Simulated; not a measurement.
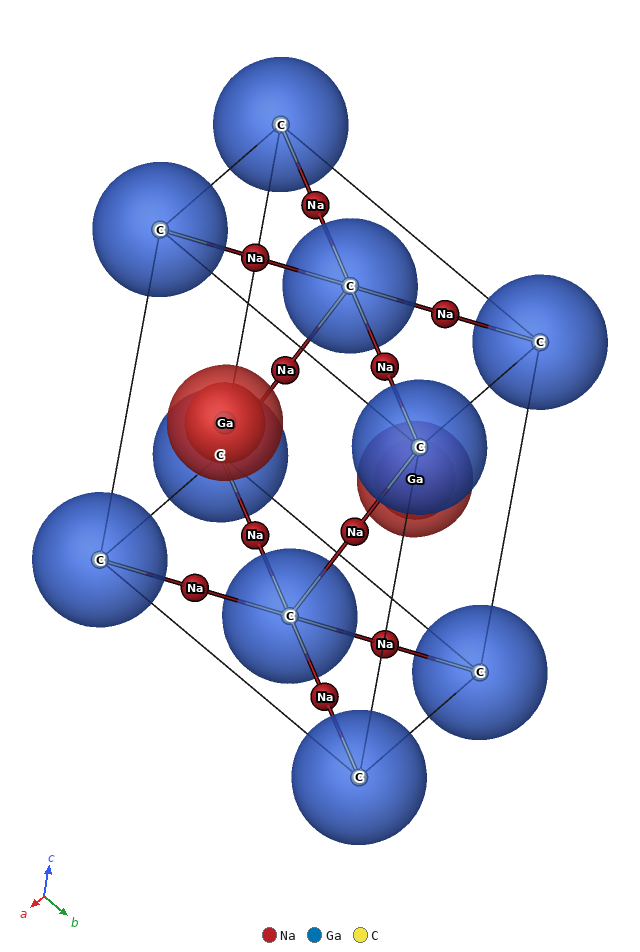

*Na3GaC. Isosurfaces of the magnetisation density (up minus down) at +0.02 (blue) and −0.02 e/Å³ (red), seen slightly off an axis. Sticks mark near contacts.*

Space group Pm-3m; a structure generated by program, which may or may not match a known phase; spin-polarised.

Level of theory: DFT PBE, scalar-relativistic, plane waves, PAW.

The density is the valence pseudo-density of a PAW calculation; it isn't the true density close to the nuclei.

### Where is the spin, and how is it ordered?

The largest spin moments sit on C: +0.8 μB (×2) in one cell of 10 atoms, with smaller moments on other sites: Ga (up to −0.28 μB): parallel moments on the main sites in this solution. The cell of the calculation (10 atoms) carries 0.8 μB of net spin moment.

Cost: the PBE cell relaxation behind this (10 atoms in its input) took 11 min (wall time) on one thread of Intel Xeon at 2.7 GHz, with a peak memory of 1.3 GiB. The host was shared, and the program was a development build.
